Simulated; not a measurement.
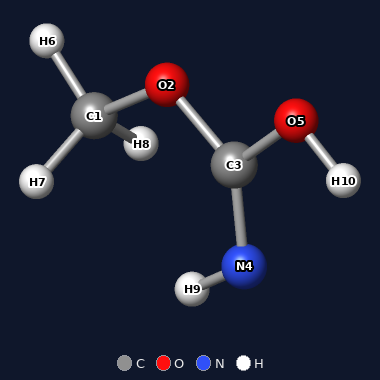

The system is C2H5NO2, SMILES COC(=N)O; the picture shows the reference structure. The first coordinate is: angle O2–C3–O5; the second: dihedral O2–C3–O5–H10. Nothing is relaxed (all other coordinates rigid). The scan uses a 9 × 9 grid; 40 points were computed and 32 follow by symmetry. At 9 points there is no value. Points are written as (first, second). Energies are in kJ/mol, from the lowest grid point. Method: RKS PBE0-D4/def2-TZVP.

Its coordinates:

```xyz
10

C    -1.3758   -0.3823   -0.0256
O    -0.4397    0.4850   -0.6292
C     0.8159    0.4087   -0.1812
N     1.3270   -0.3238    0.7130
O     1.5474    1.2928   -0.8625
H    -2.3286   -0.1817   -0.5105
H    -1.4652   -0.1823    1.0463
H    -1.1022   -1.4298   -0.1831
H     0.6610   -0.9479    1.1498
H     2.4432    1.2102   -0.5142
```

Range: angle O2–C3–O5 from 62.8 to 152.8°; dihedral O2–C3–O5–H10 from −180 to 140°.

### Predict the map.

The lowest grid point is at (107.8°, −180°). Some other grid points that lie below all their computed neighbours, which need not make them true minima: (107.8°, −20°) (18 kJ/mol higher). The highest grid point, (152.8°, −100°), lies 1114 kJ/mol above the lowest.

| dihedral O2–C3–O5–H10 ↓, angle O2–C3–O5 → | 62.8 | 74.1 | 85.3 | 96.6 | 107.8 | 119.1 | 130.3 | 141.6 | 152.8 |
| --- | --- | --- | --- | --- | --- | --- | --- | --- | --- |
| 140 | – | 441 | 178 | 55 | 17 | 49 | 171 | 457 | 1101 |
| 100 | – | 499 | 220 | 85 | 40 | 68 | 186 | 470 | 1114 |
| 60 | – | 526 | 225 | 83 | 36 | 62 | 181 | 465 | 1108 |
| 20 | – | 561 | 217 | 65 | 18 | 47 | 168 | 454 | 1097 |
| −20 | – | 561 | 217 | 65 | 18 | 47 | 168 | 454 | 1097 |
| −60 | – | 526 | 225 | 83 | 36 | 62 | 181 | 465 | 1108 |
| −100 | – | 499 | 220 | 85 | 40 | 68 | 186 | 470 | 1114 |
| −140 | – | 441 | 178 | 55 | 17 | 49 | 171 | 457 | 1101 |
| −180 | – | 404 | 151 | 34 | 0 | 35 | 158 | 444 | 1088 |

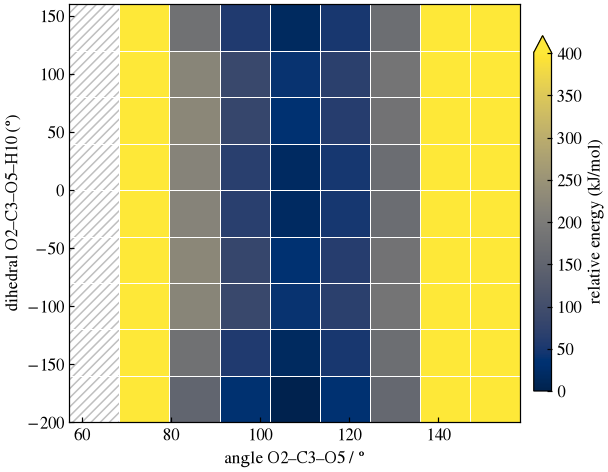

Drawn: one coloured cell a grid point, one colour for all values above the top of the scale, hatched blanks where no value was computed.

The whole map (40 points run) took 10 min on 1 thread of Arm Neoverse N1, with other jobs on the host.
